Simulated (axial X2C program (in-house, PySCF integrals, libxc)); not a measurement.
Relativistic diatomic calculation for TeY

TeY, single determinant with Ω = 1/2. Computed at this level: TPSS, two-component X2C with atomic mean-field Coulomb and Gaunt terms, Te dyall-cv3z, Y dyall-cv3z (cores contracted) (axial X2C program (in-house, PySCF integrals, libxc)).

**Key numbers**

```tsv
quantity	value
outcome	converged
bond length rₑ	2.639 Å
ωₑ	265.2 cm⁻¹
energy at the minimum	−10174.34087 hartree
depth below the fragments	4.23 eV
hardware	1 thread of Arm Neoverse V1, 24 GiB of memory available, shared host
wall time	18 s
peak memory	0.75 GiB
```

**Remarks**

Limits: 5 of the 10 points asked for were kept.

**The input**
```
{"zs": [52, 39], "q": 0, "bas": ["dyall-cv3z", "dyall-cv3z"], "levels": ["PBE0", "HF", "TPSS"], "cc": true, "r0": 2.58, "thr": -1.0, "nmax": 90, "npts": 10, "nst": 2, "ntry": 6}
```

The line is the task of a batch: nuclear charges, charge, bases, the levels to run, a first guess of the distance and further settings. This report covers TPSS with spin-orbit coupling. The log is that of the reference distance 2.628 Å.

The run was one of a batch that the task file lists, launched with:
```bash
python <driver script> task.json out
```

**Output**
```
two-component X2C + atomic mean field  TPSS
basis functions 285  fitting functions 1366  grid points 5804
iter        total energy     max residual
   1     -10174.337930321     2.04e-01
   2     -10174.339680743     1.32e-01
   3     -10174.340677560     3.94e-02
   4     -10174.340761699     1.79e-02
   5     -10174.340832495     4.74e-03
   6     -10174.340838977     3.66e-03
   7     -10174.340842575     1.63e-04
   8     -10174.340842852     5.20e-04
   9     -10174.340843000     1.34e-04
  10     -10174.340843037     1.05e-04
  11     -10174.340843040     5.23e-06
converged
one-electron -14804.68489692  Coulomb 4515.06802186  exact exchange 0.00000000  xc functional -287.57954258  nuclear repulsion 408.36049610  atomic mean-field constant -5.50492150
```

**The points of the curve**

```csv
R (Å),E (hartree),"dipole (D; origin at the first atom, positive when the second is positive)",highest filled (eV),lowest empty (eV)
2.470,−10174.332077,5.76,−3.99,−3.23
2.549,−10174.338605,5.98,−4.07,−3.30
2.628,−10174.340843,6.21,−4.14,−3.37
2.720,−10174.339377,6.47,−4.21,−3.44
2.812,−10174.334729,6.73,−4.28,−3.50
```

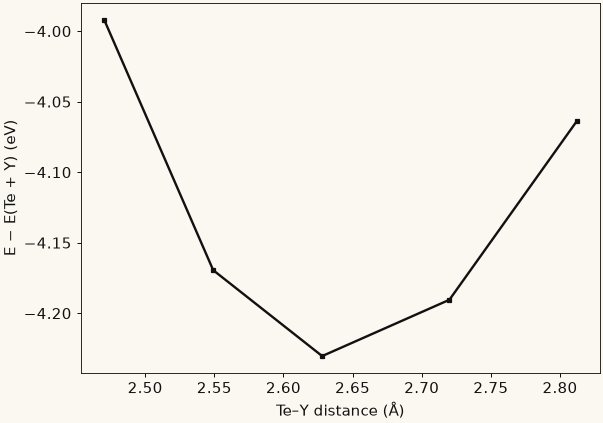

Energy at 5 bond lengths, for one set of occupations held fixed; the line joins the points. A polynomial of degree 3 through 5 points gives rₑ = 2.639 Å, ωₑ = 265.2 cm⁻¹ and Bₑ = 0.04585 cm⁻¹. The minimum lies 4.23 eV below Te + Y, each computed as one determinant at the same level.

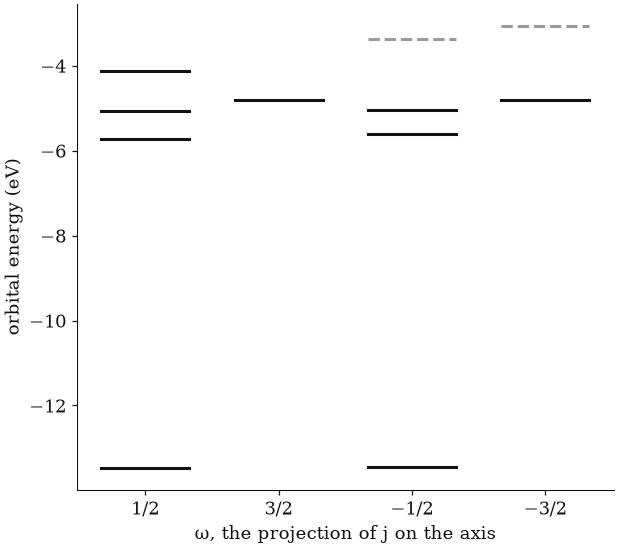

Orbital energies near the frontier at 2.63 Å, filled (solid) and empty (dashed). The highest filled spinor (1/2; 52 % Y s, 30 % Y d) lies at −4.14 eV, the lowest empty one (−1/2; 61 % Y s, 22 % Y d) at −3.37 eV.
